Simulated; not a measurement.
# Mg on the Cu(100) surface

Mg atoms on one face of a Cu(100) slab of four planes, one for every nine atoms of the outermost plane. The atoms were relaxed with PBE. Deeper planes are drawn paler.

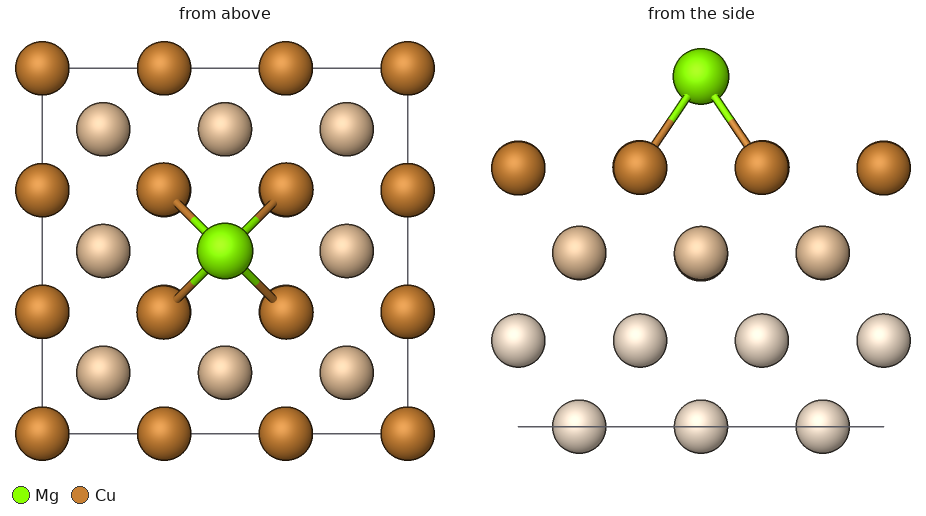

Each Mg sits in a hollow between four atoms, 1.91 Å above the outermost plane of Cu, with Mg–Cu distances of 2.63 Å. Whether another site would be lower in energy isn't told by this run.

Cost of the run (relaxation of atoms, PBE, MgCu36, 37 atoms, k-mesh 4×4×1, cutoff 420 eV): 16 min of wall time on 4 threads of Arm Neoverse V1, shared host.
